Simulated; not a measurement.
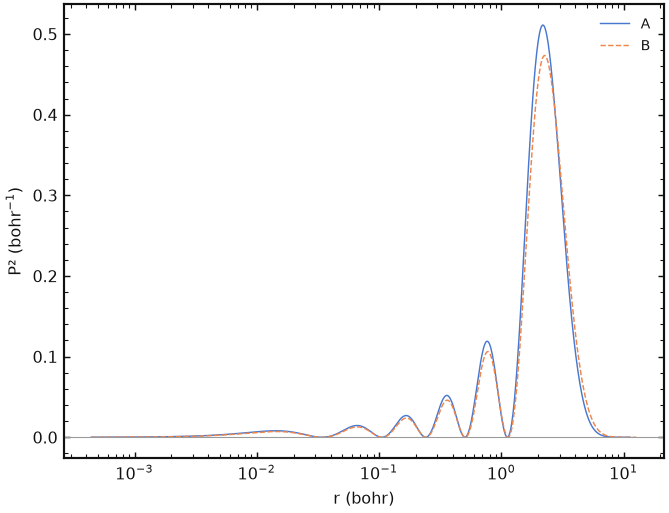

Two nuclei with the same 113 electrons, [Rn] 5f14 6d10 7s2 7p1 (7p1/2: 1), were computed: Fl⁺; Z = 113.6 with 113 electrons. Theory: Dirac Kohn-Sham, PBE, spin-unpolarised, spherical densities, finite nucleus (computed with the in-house radial solver).

The plot shows P² of the 7p1/2 orbital in both runs (large components where relativistic).

### Which curve belongs to which run?

A is Fl⁺ (⟨r⟩ = 2.60 bohr, eigenvalue −12.5 eV); B is Z = 113.6 with 113 electrons (⟨r⟩ = 2.74 bohr, eigenvalue −8.84 eV). The larger nuclear charge pulls the orbital in.

Timing: two timed runs behind this took 0.23 s of wall time each, on one thread (processor not recorded).
